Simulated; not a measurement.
## Nudged elastic band of SiH₂O₂

System: SiH₂O₂.
Method: RKS B3LYP/def2-SVP.

It belongs to a series of runs on one base structure; here: band between the two ends. Figures and captions count atoms from 1; the log counts them from 0 in places.

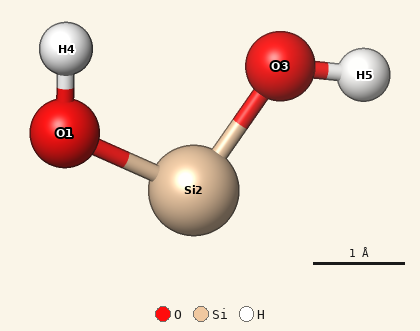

**Figure 1.** The starting structure (ball-and-stick view, seen at a tilt; atoms are numbered from 1 in the order of the input). Bond lengths as drawn: H–O 0.97 Å and O–Si 1.67 to 1.69 Å.

## Summary

| quantity | value |
| --- | --- |
| outcome | converged |
| highest image above the start | 2.826 eV |
| highest image above the end | 2.352 eV |
| hardware | 1 thread of Arm Neoverse V2, 24 GiB of memory available, shared host |
| wall time | 51 s |
| peak memory | 0.1 GiB |

Whether the highest image is a saddle point, and of what order, was not checked.

## The input
```yaml
crystal:
  periodic: [false, false, false]
  atoms:
    - { symbol: O, position_ang: [-1.459333, -0.104267, -0.280029] }
    - { symbol: Si, position_ang: [-0.218016, -0.807373, 0.579773] }
    - { symbol: O, position_ang: [1.040051, 0.190251, 0.067128] }
    - { symbol: H, position_ang: [-1.226305, 0.654139, -0.839156] }
    - { symbol: H, position_ang: [1.913602, -0.00635, 0.430885] }
basis:
  gaussian: { orbitals: def2-SVP }
hamiltonian:
  xc: b3lyp
neb:
  order_check: false
  images: 5
  f_tol: 0.05
  max_iterations: 60
  final_atoms:
    - { symbol: O, position_ang: [-1.12495425, -0.27353606, -0.064678] }
    - { symbol: Si, position_ang: [0.48925264, -0.04996894, 0.13247309] }
    - { symbol: O, position_ang: [1.36798602, 1.01448707, -0.52684718] }
    - { symbol: H, position_ang: [-1.57830066, 0.33684358, -0.66379231] }
    - { symbol: H, position_ang: [0.89601525, -1.10142565, 1.0814454] }
  initial_path:
    images:
      - { positions_ang: [[-1.459333, -0.104267, -0.280029], [-0.218016, -0.807373, 0.579773], [1.040051, 0.190251, 0.067128], [-1.226305, 0.654139, -0.839156], [1.913602, -0.00635, 0.430885]] }
      - { positions_ang: [[-1.43464851, -0.14522986, -0.24579245], [-0.12284326, -0.70629444, 0.52330169], [1.04497486, 0.33079757, -0.04584921], [-1.29299378, 0.62918964, -0.83149302], [1.8555097, -0.18206292, 0.558434]] }
      - { positions_ang: [[-1.40996403, -0.18619272, -0.21155591], [-0.02767051, -0.60521587, 0.46683037], [1.04989872, 0.47134414, -0.15882643], [-1.35968257, 0.60424028, -0.82383004], [1.79741739, -0.35777584, 0.685983]] }
      - { positions_ang: [[-1.38527954, -0.22715557, -0.17731936], [0.06750223, -0.50413731, 0.41035906], [1.05482257, 0.61189072, -0.27180364], [-1.42637135, 0.57929092, -0.81616705], [1.73932509, -0.53348876, 0.813532]] }
      - { positions_ang: [[-1.29850445, -0.24261573, -0.13977224], [0.2080857, -0.35274785, 0.3177304], [1.15921039, 0.7460895, -0.35681815], [-1.47701445, 0.49847514, -0.76537547], [1.45822181, -0.72280105, 0.90283647]] }
      - { positions_ang: [[-1.21172935, -0.2580759, -0.10222512], [0.34866917, -0.2013584, 0.22510174], [1.26359821, 0.88028829, -0.44183267], [-1.52765756, 0.41765936, -0.71458389], [1.17711853, -0.91211335, 0.99214093]] }
      - { positions_ang: [[-1.12495425, -0.27353606, -0.064678], [0.48925264, -0.04996894, 0.13247309], [1.36798602, 1.01448707, -0.52684718], [-1.57830066, 0.33684358, -0.66379231], [0.89601525, -1.10142565, 1.0814454]] }
```

Launch command:
```bash
dft run input.yaml --threads 1 --pin off --max-ram 2048MiB --backend cpu --events-out ev --progress --plain --runs-dir out
```

## What the program printed
```
Engine: dft, aarch64-unknown-linux-gnu
Functional definition: B3LYP
  parameter a0 = 0.2
  parameter ax = 0.72
  parameter ac = 0.81
  exchange = (1 - a0 - ax)*slater_x + ax*b88_x + a0*exact_x
  correlation = (1 - ac)*vwn_rpa_c + ac*lyp_c
564 factors; integrals over basis functions are off by at most 2.9e-4 eV
mean field evaluation 1: about -11991.9558 eV, gradient 7.0e1 eV
mean field evaluation 2: about -11968.7162 eV, gradient 1.3e2 eV
mean field evaluation 4: about -12000.4066 eV, gradient 2.1e0 eV
mean field evaluation 8: about -12000.4181 eV, gradient 2.8e-2 eV
mean field -12000.41807500 eV, -441.0072300805 hartree, gradient 1.2e-5 eV, S^2 0.000000; 0 other end points of the search recorded, 0 dependent functions left out
the calculation of the forces begins
reference -12000.41826418 eV, -441.0072370331 hartree; 16, 16 occupied and 40, 40 virtual orbitals, 564 factors
564 factors; integrals over basis functions are off by at most 9.4e-4 eV
mean field evaluation 16: about -11923.6115 eV, gradient 1.8e2 eV
mean field -11999.94367785 eV, -440.9897963070 hartree, gradient 1.0e-5 eV, S^2 0.000000; 0 other end points of the search recorded, 0 dependent functions left out
[... from here on the field's lines of each further geometry are left out, up to the last ...]
NEB iter   1: max|band force component| = 4.040e0 eV/Å  barrier→ = 3.4156 eV  barrier← = 2.9412 eV  Δτ_max = 0.1737 Å  (171 SCF iters)
NEB iter   2: max|band force component| = 2.512e0 eV/Å  barrier→ = 2.9996 eV  barrier← = 2.5252 eV  Δτ_max = 0.0883 Å  (144 SCF iters)
NEB iter   3: max|band force component| = 1.611e0 eV/Å  barrier→ = 2.9238 eV  barrier← = 2.4494 eV  Δτ_max = 0.1131 Å  (125 SCF iters)
NEB iter   4: max|band force component| = 8.469e-1 eV/Å  barrier→ = 2.8390 eV  barrier← = 2.3646 eV  Δτ_max = 0.0619 Å  (132 SCF iters)
NEB iter   5: max|band force component| = 5.642e-1 eV/Å  barrier→ = 2.8141 eV  barrier← = 2.3397 eV  CI = image 3  Δτ_max = 0.0378 Å  (121 SCF iters)
NEB iter   6: max|band force component| = 1.973e-1 eV/Å  barrier→ = 2.8317 eV  barrier← = 2.3573 eV  CI = image 3  Δτ_max = 0.0204 Å  (123 SCF iters)
NEB iter   7: max|band force component| = 1.723e-1 eV/Å  barrier→ = 2.8289 eV  barrier← = 2.3545 eV  CI = image 3  Δτ_max = 0.0329 Å  (124 SCF iters)
NEB iter   8: max|band force component| = 1.128e-1 eV/Å  barrier→ = 2.8267 eV  barrier← = 2.3523 eV  CI = image 3  Δτ_max = 0.0223 Å  (122 SCF iters)
NEB iter   9: max|band force component| = 9.909e-2 eV/Å  barrier→ = 2.8261 eV  barrier← = 2.3517 eV  CI = image 3  Δτ_max = 0.0021 Å  (126 SCF iters)
the calculation of the forces begins
reference -11999.54264108 eV, -440.9750584775 hartree; 16, 16 occupied and 40, 40 virtual orbitals, 564 factors
564 factors; integrals over basis functions are off by at most 7.9e-4 eV
mean field evaluation 416: about -11990.2141 eV, gradient 5.9e1 eV
mean field -11997.59201807 eV, -440.9033744042 hartree, gradient 1.2e-5 eV, S^2 0.000000; 1 other end points of the search recorded, 0 dependent functions left out
the calculation of the forces begins
reference -11997.59220726 eV, -440.9033813569 hartree; 16, 16 occupied and 40, 40 virtual orbitals, 564 factors
NEB iter  10: max|band force component| = 2.756e-2 eV/Å  barrier→ = 2.8261 eV  barrier← = 2.3517 eV  CI = image 3  Δτ_max = 0.0000 Å  (225 SCF iters)
```

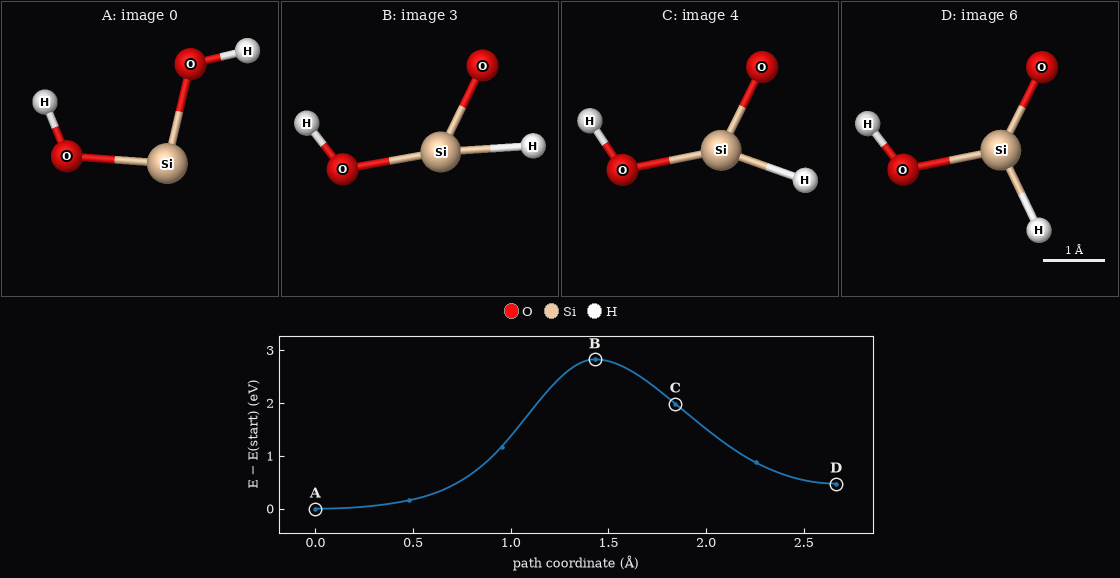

**Figure 2.** Images of the last band (counted from 0; ball-and-stick, seen at a tilt) above the energy along the path; the line is a cubic interpolation that uses the forces. The highest image is number 3, 2.826 eV above the start and 2.352 eV above the end (the climbing image); the end lies 0.474 eV above the start. The path is 2.67 Å long. The band converged in 10 iterations.

```
Total energy: -11997.59220726 eV, -440.9033813569 hartree
Atom 0 at    -1.404231    -0.231790    -0.164917 Å, force    -0.006994     0.017658    -0.016281 eV/Å
Atom 1 at     0.172012    -0.341493     0.295248 Å, force     0.001352     0.001779    -0.000935 eV/Å
Atom 2 at     1.340447     0.606307    -0.194506 Å, force    -0.004274    -0.000026    -0.001149 eV/Å
Atom 3 at    -1.651359     0.470500    -0.790452 Å, force     0.009439    -0.017933     0.016985 eV/Å
Atom 4 at     1.593130    -0.577124     0.813228 Å, force     0.000477    -0.001478     0.001380 eV/Å
Dipole moment:    -0.345811    -0.079102    -0.018196 e Å
this run last wrote the band of iteration 10 to [file]
```

## The last band as extended XYZ (Å, eV, eV/Å)
```
5
Properties=species:S:1:pos:R:3:forces:R:3 image=0 energy=-12000.41807
O    -1.4593   -0.1043   -0.2800   -0.0120   0.0033  -0.0054
Si   -0.2180   -0.8074    0.5798    0.0020  -0.0032   0.0031
O     1.0401    0.1903    0.0671    0.0090   0.0018   0.0007
H    -1.2263    0.6541   -0.8392    0.0006  -0.0024   0.0020
H     1.9136   -0.0063    0.4309    0.0004   0.0006  -0.0004
5
Properties=species:S:1:pos:R:3:forces:R:3 image=1 energy=-12000.26135
O    -1.4408   -0.1058   -0.2748   -0.0150   0.0647  -0.0543
Si   -0.1023   -0.6817    0.5056   -0.2438  -0.3401   0.2175
O     1.2212    0.2617    0.0533   -0.3046  -0.2261   0.1079
H    -1.5485    0.6271   -0.8927    0.1746   0.1439  -0.0755
H     1.9204   -0.1749    0.5672    0.3887   0.3577  -0.1955
5
Properties=species:S:1:pos:R:3:forces:R:3 image=2 energy=-11999.24412
O    -1.4330   -0.1636   -0.2266   -0.2548   0.4409  -0.4143
Si    0.0400   -0.4943    0.3879   -1.1692  -1.4071   0.8677
O     1.3837    0.4002   -0.0192    0.3092  -1.7875   1.4987
H    -1.6578    0.5353   -0.8438   -0.2031   0.4134  -0.3821
H     1.7171   -0.3512    0.6604    1.3180   2.3404  -1.5699
5
Properties=species:S:1:pos:R:3:forces:R:3 image=3 energy=-11997.59202
O    -1.4042   -0.2318   -0.1649   -0.0070   0.0177  -0.0163
Si    0.1720   -0.3415    0.2952    0.0014   0.0018  -0.0009
O     1.3404    0.6063   -0.1945   -0.0043   0.0000  -0.0011
H    -1.6514    0.4705   -0.7905    0.0094  -0.0179   0.0170
H     1.5931   -0.5771    0.8132    0.0005  -0.0015   0.0014
5
Properties=species:S:1:pos:R:3:forces:R:3 image=4 energy=-11998.42975
O    -1.3503   -0.2613   -0.1262    0.4134  -0.2848   0.3262
Si    0.2724   -0.2210    0.2221    0.7836   0.9140  -0.5635
O     1.3132    0.7594   -0.3286   -0.2457   1.2225  -1.0412
H    -1.6180    0.4389   -0.7583    0.2074  -0.3121   0.3033
H     1.4327   -0.7895    0.9496   -1.1586  -1.5396   0.9751
5
Properties=species:S:1:pos:R:3:forces:R:3 image=5 energy=-11999.54246
O    -1.2534   -0.2719   -0.0942    0.4732  -0.1386   0.2210
Si    0.3753   -0.1284    0.1703    0.5175   0.4621  -0.2587
O     1.3142    0.9011   -0.4451   -0.0604   0.7593  -0.6274
H    -1.5797    0.4038   -0.7208    0.1163  -0.2772   0.2545
H     1.1937   -0.9782    1.0484   -1.0466  -0.8056   0.4106
5
Properties=species:S:1:pos:R:3:forces:R:3 image=6 energy=-11999.94368
O    -1.1250   -0.2735   -0.0647    0.0124   0.0009   0.0064
Si    0.4893   -0.0500    0.1325   -0.0199   0.0095  -0.0166
O     1.3680    1.0145   -0.5268    0.0025  -0.0002   0.0028
H    -1.5783    0.3368   -0.6638   -0.0039   0.0021  -0.0050
H     0.8960   -1.1014    1.0814    0.0089  -0.0124   0.0124
```
